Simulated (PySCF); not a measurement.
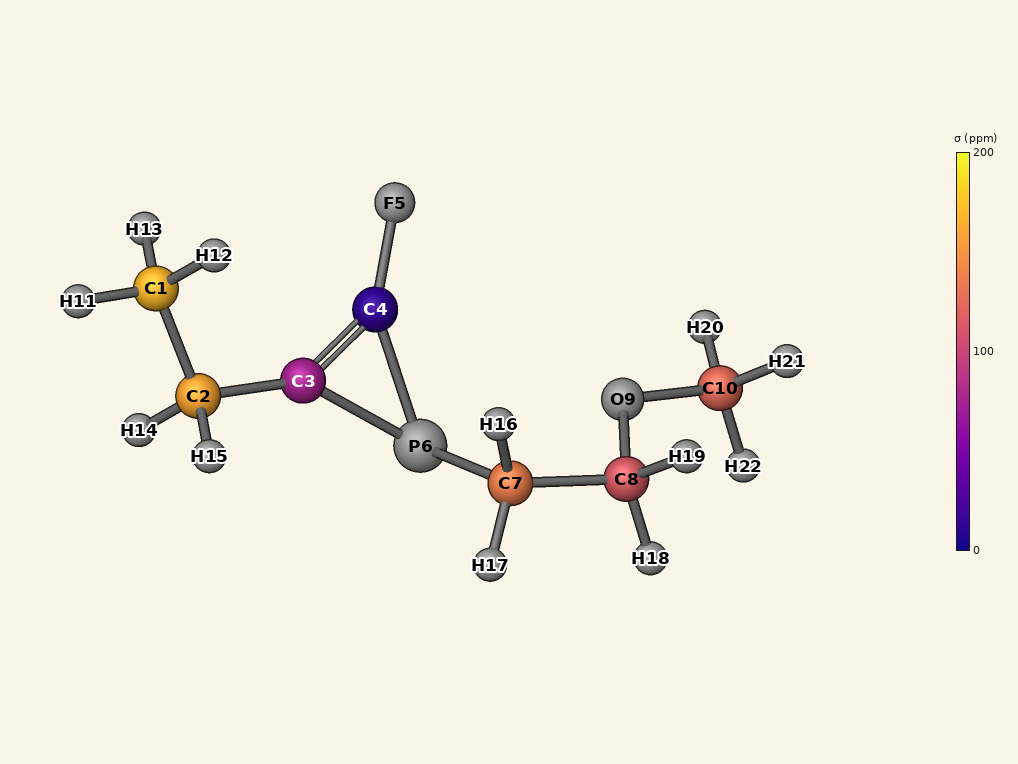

Atoms are coloured by their isotropic NMR shieldings (C only, the others grey). The geometry was computed by an optimisation with GFN2-xTB. No frequency run is at hand to confirm it as a minimum. Level of theory: GIAO PBE0/pcSseg-1 NMR shielding, non-relativistic, gas phase (PySCF 2.14.0).

Which C atom is the most shielded (lowest chemical shift)?

C1 (170.3 ppm).

Which C atom is the least shielded (highest chemical shift)?

C4 (12.8 ppm).

How wide is the range of C shifts?

157.5 ppm.

List the isotropic NMR shieldings of the C atoms.

```csv
atom,σ (ppm)
C1,170.3
C2,161.5
C3,76.6
C4,12.8
C7,139.0
C8,116.3
C10,126.5
```

The geometry is semi-empirical. Around P such bond lengths and angles can be off by a tenth of an ångström or more and by several degrees, and values that hang on the shape move with them.

Cost: the PBE0/pcSseg-1 NMR shielding run behind this (22 atoms in its input) took 4.1 min (wall time) on one thread (processor not recorded).
